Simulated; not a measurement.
Single-point calculation of EuCo₂P₂

The run: single-point calculation of EuCo₂P₂ (5 atoms in the cell). Method and program: DFT, PBE, plane waves, PAW, Ueff = 6 eV on Eu f, spin-polarised.

Figures and captions count atoms from 1; the log counts them from 0 in places.

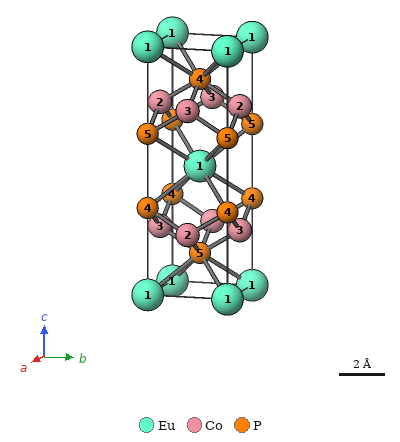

Figure 1. The structure (ball-and-stick view of the cell 2 times as large as that of the calculation, set on its symmetry axes, seen slightly off an axis; atoms are numbered from 1 in the order of the input).

**The input**
```yaml
crystal:
  lattice:
    - [-1.87985, 1.87985, 5.66845]
    - [1.87985, -1.87985, 5.66845]
    - [1.87985, 1.87985, -5.66845]
  atoms:
    - { symbol: Eu, position: [0.0, 0.0, 0.0], spin: 7.0 }
    - { symbol: Co, position: [0.75, 0.25, 0.5], spin: 1.5 }
    - { symbol: Co, position: [0.25, 0.75, 0.5], spin: 1.5 }
    - { symbol: P, position: [0.35034909, 0.35034909, 0.0] }
    - { symbol: P, position: [0.64965091, 0.64965091, 0.0] }
basis:
  ecutwfc: 300
  ecutrho_ratio: 4
kpoints:
  mp_grid: { grid: [8, 8, 8] }
hamiltonian:
  xc: pbe
  hubbard: { sites: [{ species: Eu, l: f, u_eff: 6.0 }] }
scf:
  occupations: { method: gaussian, width: 0.05 }
  lower_state_search: "off"
output:
  forces: true
  stress: true
  eigenvalues: true
  populations: true
  hubbard: { sites: [{ species: Eu, l: f }] }
magnetization:
  spin_polarized: true
checkpoint:
  read: start.run
  write: ck
  compress: false
  write_wavefunctions: false
  write_every: 100000
```

Run as:
```bash
dft run input.yaml --threads 2 --pin off --max-ram 5120MiB --backend cpu --events-out ev --progress --plain --runs-dir out
```

**Log**
```
Warning: basis.ecutwfc = 300 eV is below the records' recommended 420 eV, and the density's cutoff is lower with it unless basis.ecutrho_ratio is high enough to keep the records' density cutoff: compare with a run at a higher cutoff
Warning: basis.ecutrho_ratio = 4 (ecutrho = 1200 eV) is below the records' recommended 1680 eV
basis.fft_grid_basis auto: the FFT boxes are laid along the combinations [[1, 0, 1], [0, 1, 1], [0, 0, 1]] of the cell's own vectors, 3.760, 3.760 and 6.261 Å long. The dense box has 24×24×36 points. Along the cell's own vectors, as sized, it would have 36×36×36, 2.25 times as many. Of the 16 symmetry operations that the crystal satisfies within crystal.symmetry.tolerance (time reversal apart; of a slab, those that keep its plane) the dense box along the cell's own vectors carries 16, and the one as laid loses 12 of those. basis.fft_grid_basis: typed keeps the cell's own vectors: state it where this run's energies or levels are differenced outside the engine with another run's, or held beside a run that keeps those vectors.
Eu: projections on atomic orbitals take those of the free atom [Kr 4d10] 4f7 5s2 5p6 5d0 6s2, of charge +0.00 (hamiltonian.pseudopotentials.projection_atoms); the dataset's partial waves leave at most 1.0e-3 of an orbital's norm unspanned inside its sphere
Co: projections on atomic orbitals take those of the free atom [Ne] 3s2 3p6 3d7 4s2, of charge +0.00 (hamiltonian.pseudopotentials.projection_atoms); the dataset's partial waves leave at most 1.4e-6 of an orbital's norm unspanned inside its sphere
P: projections on atomic orbitals take those of the free atom [Ne] 3s2 3p3, of charge +0.00 (hamiltonian.pseudopotentials.projection_atoms); the dataset's partial waves leave at most 1.0e-7 of an orbital's norm unspanned inside its sphere
Engine: dft, x86_64-unknown-linux-gnu
Pseudopotentials: kind: paw
Pseudopotential: Eu, paw, valence charge 17, recommended cutoff 420 eV (normal), Eu.paw
Pseudopotential: Co, paw, valence charge 17, recommended cutoff 420 eV (normal), Co.paw
Pseudopotential: P, paw, valence charge 5, recommended cutoff 420 eV (normal), P.paw
Functional definition: PBE
  parameter kappa = 0.804
  parameter beta = 0.06672455060314922
  exchange = pbe_x(kappa = kappa, mu = beta*pi^2/3)
  correlation = pbe_c(beta = beta)
Crystal: 5 atoms, lattice volume = 80.125 Å³
Basis set: ecut = 300 eV, 965 PW (Γ), FFT grids on a1+a3, a2+a3, a3, exchange–correlation on 48×48×72 points (8 copies of the dense FFT grid, shifted against one another)
Bands: 43, of which v1, the nominal top of the filled ones, is band 31 counted from 1 (30 counted from 0)
Symmetry: 16 space group operations
Space group: I4/mmm (ITA 139), of the structure as read, at distance tolerance 4.3e-5 Å
Magnetic group: BNS 139.531 (UNI 1191), of the structure as read, at distance tolerance 4.3e-5 Å
k-points: 59 of 512
Non-local potential: Eu, projectors of the file, l = 0: 3, l = 1: 2, l = 2: 2, l = 3: 3
Non-local potential: Co, projectors of the file, l = 0: 3, l = 1: 2, l = 2: 3, l = 3: 1
Non-local potential: P, projectors of the file, l = 0: 2, l = 1: 2, l = 2: 2
PAW form: soft (Blöchl's): semilocal exchange-correlation on the pseudo side does not see the compensation charge
PAW one-centre angular grid: Eu, 590 points (default); XC on 64 Gauss nodes
PAW one-centre angular grid: Co, 590 points (default); XC on 64 Gauss nodes
PAW one-centre angular grid: P, 110 points (default); XC on 64 Gauss nodes
Initial density: read from a saved state, or passed on in memory by an earlier SCF of this step, an earlier step, the calling program or the single point that the run made first
Stability of the state it starts from, as read at its close in the collinear treatment: not read negative (Ritz values of 1 − χ₀K, real part plus size of imaginary part, from 0.20 to 0.25, by its mixing steps under the symmetry group of the SCF that read it); its run was given moments
Starting moments: Σ|m| = 10 μB on 3 of 5 sites; this step starts from the density that it was given
Initial wavefunctions: pseudopotential atomic-orbital guess
Functional: x = pbe(κ = 0.804, μ = 0.2195149727645171), c = pbe(β = 0.06672455060314922)
iter 1 solved again at ethr=2.46e-5 eV; its pass at ethr=3.10e-3 eV (dr2=1.50e-2 eV) is discarded
SCF iter   1: F=—  HF=-20532.943383 eV  |F-HF|=—  |Δ(HF+E_count)|=         —  Δρ=9.44e-3 (↑9.44e-3 ↓5.91e-3)  dr2=1.17e-2  dr2_m=4.27e-2  M=7.917 μB ∫|m|=7.995 μB  β_m=0.30  ethr=2.46e-5  ⟨swp⟩=2.5  Hψ=32329  notcnv=0
preconditioner: auto → Kerker (q_TF=auto, 2.607 Å⁻¹)  [metal: Δε(μ)=0.008 eV  Ē_g=10.386 eV  σ=0.050 eV  W_gap=0.09  n_scr=24 (ndim 8)  ℏωp=27.2 eV  f_vac=0.000  D(μ)=3.92/eV (n_scr^D=32)]
spin=Collinear: Kerker preconditioning applied to the charge; magnetization (m = ρ↑ − ρ↓) channel mixes plain (no charge-response kernel on spin).
SCF iter   2: F=—  HF=-20532.945761 eV  |F-HF|=—  |Δ(HF+E_count)|=   2.38e-3  Δρ=7.23e-3 (↑5.69e-3 ↓7.23e-3)  dr2=1.68e-3  dr2_m=3.03e-2  M=7.948 μB ∫|m|=8.031 μB  β_m=0.65  ethr=1.91e-5  ⟨swp⟩=1.6  Hψ=5735  notcnv=0
SCF iter   3: F=—  HF=-20532.953010 eV  |F-HF|=—  |Δ(HF+E_count)|=   7.25e-3  Δρ=7.50e-3 (↑7.50e-3 ↓8.90e-4)  dr2=3.38e-2  dr2_m=1.12e-2  M=7.996 μB ∫|m|=8.085 μB  β_m=0.82  ethr=2.76e-6  ⟨swp⟩=2.4  Hψ=9843  notcnv=0
SCF iter   4: F=—  HF=-20532.952116 eV  |F-HF|=—  |Δ(HF+E_count)|=   8.94e-4  Δρ=1.11e-3 (↑1.11e-3 ↓5.51e-4)  dr2=4.68e-4  dr2_m=4.07e-4  M=8.056 μB ∫|m|=8.172 μB  β_m=0.68  ethr=2.76e-6  ⟨swp⟩=2.4  Hψ=10506  notcnv=0
SCF iter   5: F=—  HF=-20532.952022 eV  |F-HF|=—  |Δ(HF+E_count)|=   9.43e-5  Δρ=3.18e-4 (↑2.98e-4 ↓3.18e-4)  dr2=6.67e-5  dr2_m=6.10e-5  M=8.049 μB ∫|m|=8.164 μB  β_m=0.73  ethr=7.67e-7  ⟨swp⟩=2.0  Hψ=9016  notcnv=0
SCF iter   6: F=—  HF=-20532.952061 eV  |F-HF|=—  |Δ(HF+E_count)|=   3.98e-5  Δρ=1.95e-4 (↑1.95e-4 ↓7.92e-5)  dr2=6.67e-5  dr2_m=4.61e-6  M=8.045 μB ∫|m|=8.160 μB  β_m=0.77  ethr=1.09e-7  ⟨swp⟩=2.1  Hψ=6972  notcnv=0
SCF iter   7: F=—  HF=-20532.952060 eV  |F-HF|=—  |Δ(HF+E_count)|=   1.83e-6  Δρ=2.86e-5 (↑2.35e-5 ↓2.86e-5)  dr2=3.67e-6  dr2_m=7.75e-8  M=8.045 μB ∫|m|=8.162 μB  β_m=0.77  ethr=1.09e-7  ⟨swp⟩=1.3  Hψ=5142  notcnv=0
SCF iter   8: F=—  HF=-20532.952059 eV  |F-HF|=—  |Δ(HF+E_count)|=   1.10e-7  Δρ=2.10e-5 (↑2.10e-5 ↓7.19e-6)  dr2=4.49e-7  dr2_m=6.45e-8  M=8.046 μB ∫|m|=8.163 μB  β_m=0.88  ethr=6.01e-9  ⟨swp⟩=2.0  Hψ=7246  notcnv=0
SCF iter   9: F=-20532.952059 eV  HF=-20532.952059 eV  |F-HF|=3.91e-8  |Δ(HF+E_count)|=   2.59e-8  Δρ=5.21e-6 (↑3.68e-6 ↓5.21e-6)  dr2=5.59e-8  dr2_m=1.90e-9  M=8.046 μB ∫|m|=8.163 μB  ethr=1.64e-10  ⟨swp⟩=5.2  Hψ=23819  notcnv=0
SCF 1 converged in 9 iterations: F = -20532.952059 eV  dr2 = 5.59e-8
  greatest PAW one-centre occupation: 1.002 electrons in one spin orbital (limit 2), on the Co atom at site 2 (counted from 0), in its partial waves of l = 1
```

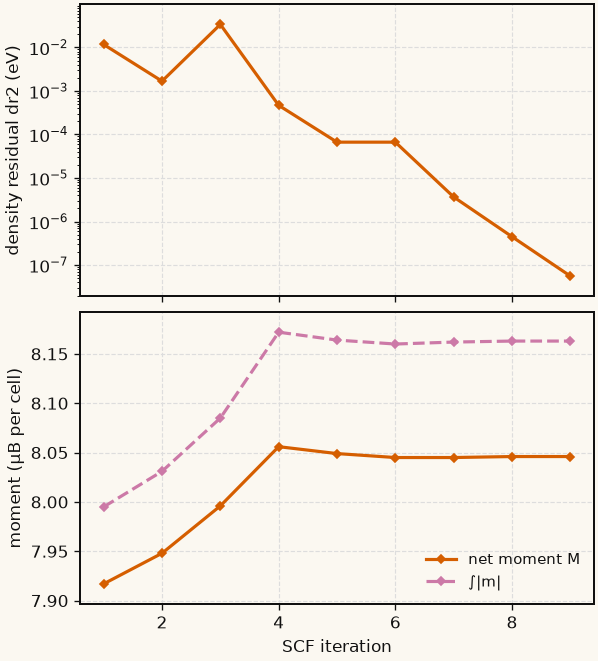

Figure 2. Convergence of the self-consistent field: density residual dr2 and magnetic moment against the SCF iteration. The residual comes down, with one marked jump up, by a factor of about 20, at step 3. The net moment goes from 7.9 to 8.0 μB per cell.

```
SCF converged after 9 iterations
Magnetization: 8.0458 μB (34.5229 up, 26.4771 down)
Absolute magnetization: 8.1631 μB (∫|ρ↑−ρ↓|, with the PAW one-centre terms)
Spin contamination: 0.0241 ħ² per cell (⟨S²⟩ above its minimum at these occupations)
Per-site moments (μB) at R_I (Å): [(6.920158225254481, 1.300915849317401), (0.4403073339628794, 0.9063816309468822), (0.44030733396287963, 0.9063816309468822), (-0.0077471813108894805, 0.9063816309468822), (-0.007747181310889785, 0.9063816309468822)]
Free energy (F): -20532.952059 eV
Harris-Foulkes:  -20532.952059 eV  (|F-HF|=3.91e-8)
Internal energy: -20532.948359 eV  (E = F + TS)
E sigma→0 (E₀):  -20532.950209 eV
Entropy (-TS):   -0.003700 eV (-0.740 meV/atom)
Fermi energy:    13.808210 eV
--- Per-component energies (eV) ---
  E_band       = -560.104840
  E_kinetic    = 1413.593368
  E_local      = -10130.721831  (includes V_loc(G=0)·N_el)
  E_nonlocal   = 1489.112755
  E_hartree    = 4355.214359
  E_xc         = -621.788678
  E_vxc        = -739.730929  (∫ρ·V_xc dr)
  E_hubbard    = 0.204080  (on-site DFT+U / exact-exchange correction)
  E_vhub       = -20.481286  (the Hubbard potential's part of the band-sum identity)
  E_paw        = -10591.139577  (= ΣΔE_a)
  E_vpaw       = -1282.278343  (= ΣTr[D̂ρ^β])
  E_aug_tail   = -0.003764  (compensation charges beyond the density's cutoff)
  E_ewald      = -6447.419073
  E_smearing   = -0.003700  (= −TS)
  E_closure    = -0.000000  (closes the sum)
  Σ components = -20532.952059   (vs F -20532.952059, Δ=0.00e0)
--- Forces (eV/Å), atoms counted from 1 ---
  atom   1  Eu     0.00000000     0.00000000     0.00000000
  atom   2  Co    -0.00000000     0.00000000     0.00000000
  atom   3  Co    -0.00000000     0.00000000     0.00000000
  atom   4  P      0.00000000    -0.00000000     0.30775077
  atom   5  P      0.00000000    -0.00000000    -0.30775077
  max |Σ_I F_I| component: 1.21e-17 eV/Å
--- Stress (GPa, compression-positive) ---
        2.013484       0.000000       0.000000
        0.000000       2.013484       0.000000
        0.000000      -0.000000       2.106400
  P = ⅓ Tr σ = 2.0445 GPa (20.445 kbar)
--- Band table (eV; the first three rows and the last of 118) ---
  k-point 0 ↑: bands = ["-81.6292", "-81.6062", "-45.0969", "-45.0969", "-45.0193", "-45.0193", "-44.7403", "-44.7230", "-26.5575", "-5.4807", "-5.3289", "-5.3289", "0.9280", "3.3189", "7.7046", "9.3219", "9.5245", "9.5245", "10.1163", "10.3297", "10.3297", "11.3769", "11.7146", "11.7146", "11.7963", "11.8660", "11.9122", "11.9122", "12.1688", "12.4263", "12.5511", "12.8992", "12.8992", "13.0937", "13.8856", "16.1160", "16.1160", "17.1260", "17.1405", "18.2546", "18.3204", "18.5511", "18.6749"]
  k-point 1 ↑: bands = ["-81.6219", "-81.6008", "-45.0968", "-45.0817", "-45.0293", "-45.0160", "-44.7381", "-44.7217", "-26.5512", "-5.4587", "-5.3982", "-5.3795", "1.2167", "3.2938", "8.0125", "9.1515", "9.4653", "9.6120", "9.7019", "10.2883", "10.3456", "11.4993", "11.6324", "11.7309", "11.7901", "11.8492", "11.8812", "11.8975", "12.2994", "12.3630", "12.4216", "12.5200", "12.6724", "13.3994", "13.8010", "14.9966", "16.5744", "16.5908", "17.5428", "18.3792", "18.5626", "18.8177", "19.1898"]
  k-point 2 ↑: bands = ["-81.6191", "-81.6025", "-45.1003", "-45.0613", "-45.0483", "-45.0130", "-44.7348", "-44.7240", "-26.5375", "-5.5358", "-5.5002", "-5.4097", "1.9185", "3.2595", "8.0672", "8.5853", "9.1293", "9.8149", "9.8745", "10.2476", "10.5492", "11.4877", "11.4959", "11.7197", "11.7512", "11.7907", "11.7928", "11.8999", "12.0536", "12.1852", "12.2720", "12.3137", "12.3967", "13.5254", "13.5476", "14.2379", "15.6960", "17.3628", "17.6727", "17.7078", "17.9698", "18.4971", "19.1230"]
  k-point 58 ↓: bands = ["-81.0802", "-81.0635", "-44.5148", "-44.5148", "-44.4341", "-44.4341", "-44.3357", "-44.3206", "-23.4098", "-3.2852", "-2.9434", "-2.9434", "1.5834", "2.6991", "8.3055", "9.6482", "9.6598", "9.6598", "10.5334", "10.5334", "10.7866", "12.1924", "12.8818", "13.2711", "13.4425", "13.4425", "14.0092", "14.0951", "15.4328", "16.2400", "16.2400", "17.4013", "18.8344", "19.6569", "20.1031", "20.1031", "20.1832", "20.2291", "20.2291", "20.5501", "20.5739", "22.2871", "22.5287"]
Occupation matrices written to [file]
--- Löwdin populations: 5 sites ---
  site symbol       q [e]    m [muB]
     0     Eu     17.1111     7.1730
     1     Co     16.5878     0.4341
     2     Co     16.5878     0.4341
     3      P      5.0981     0.0073
     4      P      5.0981     0.0073
  spilling = 0.008475 (of n_electrons = 61.000000)
--- Occupation matrices: 1 shell (run DFT+U table (all-electron-ortho-atomic); ε = 4.62e-4) ---
  Eu0 f_4F: site group D4h (4/mmm)
  Eu0 f_4F up     Tr n = 6.9473  λ = 0.984 0.993 0.993 0.994 0.994 0.995 0.995  [xyz 1.00 B1u(1.00) | 4× z3 0.25 Eu(0.50) | 2× xz2 0.50 Eu(1.00)]
  Eu0 f_4F dn     Tr n = 0.0158  λ = 0.001 0.001 0.002 0.002 0.002 0.002 0.004  [2× x(x2-3y2) 0.42 Eu(1.00) | 4× z3 0.25 Eu(0.50) | xyz 1.00 B1u(1.00)]
  Tr n, λ and their labels are of the run-group-symmetrised matrices; stabiliser: 16 of 32 elements of G0×{1,Θ} (closed), max defect 2.7e-15 at τ = 9.8e-5
```

**File populations.tsv**
```
# site	symbol	l	j	q_up	q_dn
# orbitals = lowdin
# n_electrons = 61.000000
# spilling = 0.008475
# projection_atom_Eu: [Kr 4d10] 4f7 5s2 5p6 5d0 6s2
# projection_atom_Co: [Ne] 3s2 3p6 3d7 4s2
# projection_atom_P: [Ne] 3s2 3p3
0	Eu	0_5S	-	0.974297	0.976358
0	Eu	0_6S	-	0.219740	0.195147
0	Eu	1_5P	-	2.988859	2.979680
0	Eu	2_5D	-	1.008073	0.797588
0	Eu	3_4F	-	6.951087	0.020308
1	Co	0_3S	-	0.986860	0.986825
1	Co	0_4S	-	0.273730	0.266442
1	Co	1_3P	-	2.996732	2.996532
1	Co	2_3D	-	4.253636	3.827045
2	Co	0_3S	-	0.986860	0.986825
2	Co	0_4S	-	0.273730	0.266442
2	Co	1_3P	-	2.996732	2.996532
2	Co	2_3D	-	4.253636	3.827045
3	P	0_3S	-	0.730107	0.732969
3	P	1_3P	-	1.822627	1.812442
4	P	0_3S	-	0.730107	0.732969
4	P	1_3P	-	1.822627	1.812442
```

**Summary**

```csv
quantity,value
outcome,converged
space group (tolerance 0.01 Å),I4/mmm (139)
electrons treated,61
free energy,−20532.9521 eV
Fermi energy,13.808 eV
gap on the k-point mesh,none (metallic)
net moment of the cell,8.05 μB
integrated absolute moment,8.16 μB
pressure,2.04 GPa
largest force (length of the vector),0.308 eV/Å
hardware,"2 threads of Intel Xeon (Granite Rapids), 96 GiB of memory available, shared host"
wall time,6.8 s (CPU time 13 s)
peak memory,0.64 GiB
```

**Remarks**

These settings are looser than, or depart from, a standard set-up, so the numbers are not reference values for this system. The k-point mesh is coarse (a preliminary or cheap run), so energies and forces are approximate. Warnings of the run: the cutoff is below the recommended one. DFT+U on an f shell has many self-consistent states, and spin–orbit coupling is left out here.
